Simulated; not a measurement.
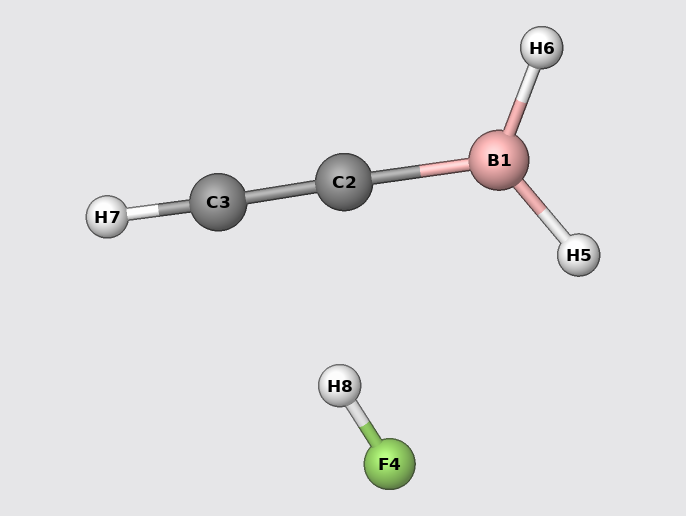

The geometry was computed by an optimisation with PBE-D4/def2-SVP. No frequency run is at hand to confirm it as a minimum.

List the bonds and their lengths.

```json
{"bond": "B1–C2", "length (Å)": "1.513"}
{"bond": "B1–H5", "length (Å)": "1.211"}
{"bond": "B1–H6", "length (Å)": "1.213"}
{"bond": "C2–C3", "length (Å)": "1.235"}
{"bond": "C3–H7", "length (Å)": "1.084"}
{"bond": "F4–H8", "length (Å)": "0.943"}
```

Run time: the calculation behind this (8 atoms in its input) needed 15 s on 2 threads of Arm Neoverse V1. The host was shared with other jobs. The program was a development build.
